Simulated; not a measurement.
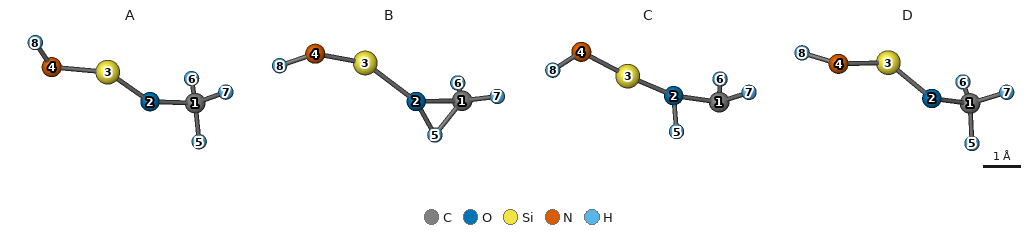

4 geometries from one relaxation of CH4NOSi (charge +1), in shuffled order. Style: ball-and-stick. Shown at a tilt.

The run was meant to prepare an end point of a later path (hydrogen shift) calculation, from a guessed geometry; whether the relaxed structure still is that end point isn't judged here.

These are results of RKS PBE/def2-SVP, not measurements. (no spin polarisation; force threshold 0.02 eV/Å; at most 50 steps)

Q: Order the frames from highest to lowest energy.

A: C, B, D, A. They are steps 0, 4, 8, 24, at +542.9 kJ/mol, +317.7 kJ/mol, +22.9 kJ/mol relative to the last. H5 moves most after the best rigid fit: 1.38 Å. Largest moves by element: H 1.38 Å, N 0.53 Å, O 0.31 Å, Si 0.25 Å, C 0.20 Å. Among the contacts that change: Si3–H5 2.168 → 3.613 Å, O2–H5 0.990 → 2.047 Å, C1–H5 1.525 → 1.106 Å, O2–Si3 1.525 → 1.572 Å. New bonds form: C1–H5 (1.53 → 1.11 Å). Bonds break: O2–H5 (0.99 → 2.05 Å). Bond angles that change, for instance: O2–Si3–N4 175.8° → 149.5°, C1–O2–Si3 166.7° → 150.8°, Si3–N4–H8 126.0° → 128.7°. After 21 accepted moves (24 points after the start) the energy has fallen by 542.9 kJ/mol. The largest force component goes from 6 to 0.0065 eV/Å. The line search rejected the trial steps at points 16, 17, 19 of the run, counted from 0. The forces were under the threshold at step 15 (counted from 0), but the run went on from there.

Timing: the PBE/def2-SVP relaxation behind this (8 atoms in its input) took 37 s (wall time) on one thread of AMD EPYC 9R14 (Zen 4). Launch command: `dft run input.yaml --threads 1 --pin off --max-ram 2048MiB --backend cpu --events-out ev --progress --plain --runs-dir out`. The host was shared, and the program was a development build.
